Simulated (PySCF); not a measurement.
**NMR shielding calculation of C₂H₄O**

System: C₂H₄O, SMILES C1CO1.
Method: GIAO B3LYP/pcSseg-1 NMR shielding, non-relativistic, gas phase (PySCF 2.14.0).

The geometry comes from this level: GFN2-xTB, MD frame at 12300 fs, 800 K. Figures and captions count atoms from 1; the log counts them from 0 in places.

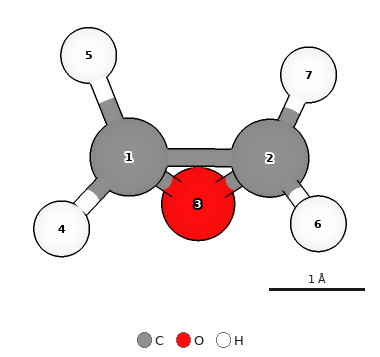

*The structure (ball-and-stick view, seen at a tilt; atoms are numbered from 1 in the order of the input).*

Bond lengths as drawn: C–C 1.48 Å, C–H 0.99 to 1.16 Å and C–O 1.35 to 1.36 Å.

Input file
```
{"job": {"kind": "nmr", "xc": "B3LYP", "basis": "pcSseg-1", "pop": false}, "charge": 0, "multiplicity": 1}
C     11.643845   -10.574782    -8.085466
C     12.279758   -11.842224    -7.653342
O     11.612391   -11.724362    -8.817233
H     10.614496   -10.163426    -7.816481
H     12.427427    -9.778033    -8.381842
H     11.826435   -12.389690    -6.871169
H     13.262526   -11.865160    -7.777392
```

The first line tells a small driver script what to run in PySCF; the rest is the geometry in Å.

Run as:
```bash
OMP_NUM_THREADS=1 python <driver script> task.json out
```

The program's output
```
coarse grid: 5744 points
cycle   1  E = -153.6600300935  dE =  5.556e-01  |g| = 5.578e-01  |ddm| = 2.248e+00
cycle   2  E = -153.5663908374  dE =  9.364e-02  |g| = 9.141e-01  |ddm| = 1.032e+00
cycle   3  E = -153.7164999256  dE = -1.501e-01  |g| = 5.934e-02  |ddm| = 6.855e-01
cycle   4  E = -153.7170916320  dE = -5.917e-04  |g| = 2.325e-02  |ddm| = 4.554e-02
cycle   5  E = -153.7172153307  dE = -1.237e-04  |g| = 5.352e-03  |ddm| = 1.885e-02
cycle   6  E = -153.7172210591  dE = -5.728e-06  |g| = 1.489e-04  |ddm| = 3.631e-03
final grid: 55112 points
cycle   7  E = -153.7512488139  dE = -1.805e-05  |g| = 4.220e-03  |ddm| = 1.030e-02
cycle   8  E = -153.7512463611  dE =  2.453e-06  |g| = 5.608e-03  |ddm| = 5.239e-03
cycle   9  E = -153.7512523228  dE = -5.962e-06  |g| = 7.575e-04  |ddm| = 3.005e-03
cycle  10  E = -153.7512524268  dE = -1.040e-07  |g| = 1.031e-04  |ddm| = 5.517e-04
cycle  11  E = -153.7512524292  dE = -2.405e-09  |g| = 1.451e-05  |ddm| = 1.037e-04
cycle  12  E = -153.7512524293  dE = -4.263e-11  |g| = 7.307e-06  |ddm| = 2.129e-05
```

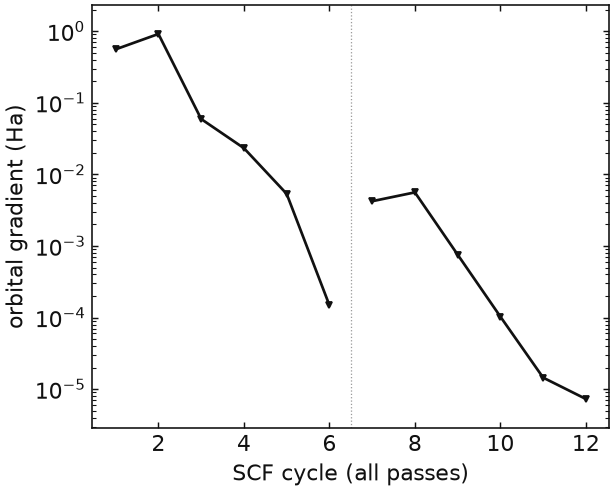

*Convergence of the self-consistent field: orbital gradient against the SCF cycle. The dotted line marks the change from a coarse to the final integration grid.*

The first 6 cycles use a coarse grid, the final grid takes over at cycle 7, and the field converges after 12 cycles in all.

```
converged SCF energy = -153.7512524293

GIAO shielding tensors (ppm)
atom      isotropic    diamagn.    paramagn.     s11        s22        s33       span
  0 C      140.177     197.150     -56.972     77.091    145.531    197.910    120.819
  1 C      152.958     293.901    -140.942    100.495    157.929    200.451     99.956
  2 O      345.927     390.496     -44.569    198.103    406.389    433.290    235.187
  3 H       27.664      36.533      -8.870     21.632     26.156     35.204     13.572
  4 H       28.213      18.556       9.657     22.519     25.788     36.333     13.814
  5 H       30.049      47.285     -17.236     24.544     27.548     38.056     13.512
  6 H       32.332      25.396       6.935     25.577     29.502     41.917     16.340
```

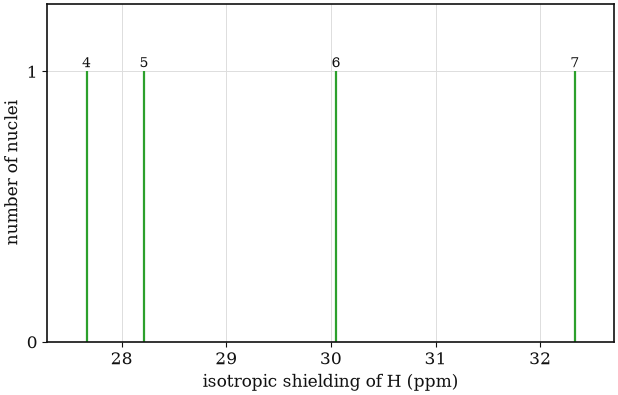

*Isotropic shieldings of the hydrogen nuclei in this fixed geometry, labelled by atom number; shielding grows to the right, so chemical shift grows to the left.*

The least shielded is H4 (27.7 ppm), the most shielded H7 (32.3 ppm).

Key numbers

```json
{"quantity": "outcome", "value": "converged"}
{"quantity": "total energy", "value": "−153.751252 hartree"}
{"quantity": "HOMO", "value": "−7.48 eV"}
{"quantity": "LUMO", "value": "1.33 eV"}
{"quantity": "dipole moment", "value": "1.66 D"}
{"quantity": "isotropic shielding, C", "value": "140.2 to 153.0 ppm"}
{"quantity": "isotropic shielding, O", "value": "345.9 ppm"}
{"quantity": "isotropic shielding, H", "value": "27.7 to 32.3 ppm"}
{"quantity": "hardware", "value": "1 CPU thread, shared host"}
{"quantity": "wall time", "value": "2.8 s"}
{"quantity": "peak memory", "value": "0.35 GiB"}
```

Hardware: one thread of AMD EPYC 7B13. The machine was shared with other jobs.
